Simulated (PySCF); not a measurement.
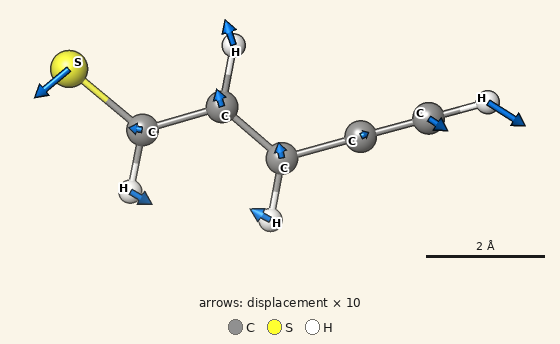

A relaxation of C5H4S. The starting structure is drawn; blue arrows show the displacements, magnified 10 times. The two geometries are superimposed by the best rigid fit.

A ball-and-stick model, seen at a tilt.

The start comes from GFN2-xTB.

Method: PBE0-D3(BJ)/def2-SVP geometry optimisation, gas phase (PySCF 2.14.0, density-fitted response routines). 

> Describe the change and its energy.

The energy falls by 1.26 kcal/mol in 5 geometry steps. Largest force component: 1.1 eV/Å at the start, 0.0099 eV/Å at the end. The largest moves after the best rigid fit, 0.079 Å, are those of S and H atoms. Largest moves by element: S 0.079 Å, H 0.078 Å, C 0.041 Å. Among the contacts that change: C–H 1.049 → 1.075 Å, C–C 1.417 → 1.440 Å, C–H 1.087 → 1.103 Å, C–C 1.398 → 1.413 Å. Bond angles that change, for instance: C–C–H 117.7° → 115.0°. The run took roughly 23 core-seconds on a shared host.
